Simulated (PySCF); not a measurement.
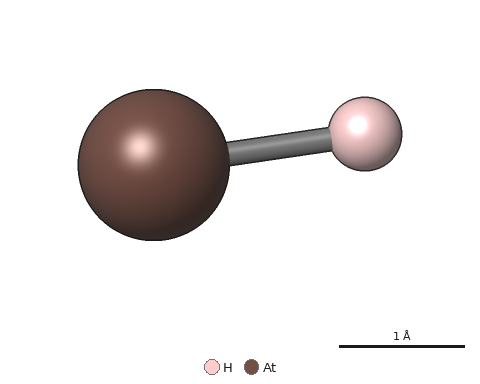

A diatomic species, drawn at its LDA/def2-SVP bond length. Charge 0, singlet. Program: PySCF 2.14.0; H def2-SVP, At def2-SVP with ECP60; scalar-relativistic core potentials.

Give the equilibrium distance, the harmonic wavenumber and the dissociation energy to ground-configuration atoms with CCSD(T)/def2-SVP; CCSD/def2-SVP; LDA/def2-SVP; PBE/def2-SVP; PBE0/def2-SVP; r2SCAN/def2-SVP; revPBE/def2-SVP; wB97X/def2-SVP.

The species is HAt.

| level | r_e (Å) | ω_e (cm⁻¹) | D_e (eV) |
| --- | --- | --- | --- |
| CCSD(T)/def2-SVP | 1.704 | 2134 | 2.87 |
| CCSD/def2-SVP | 1.703 | 2146 | 2.83 |
| LDA/def2-SVP | 1.720 | 2101 | 3.61 |
| PBE/def2-SVP | 1.724 | 2086 | 3.10 |
| PBE0/def2-SVP | 1.707 | 2171 | 3.00 |
| r2SCAN/def2-SVP | 1.710 | 2151 | 3.05 |
| revPBE/def2-SVP | 1.725 | 2080 | 3.00 |
| wB97X/def2-SVP | 1.703 | 2205 | 2.96 |
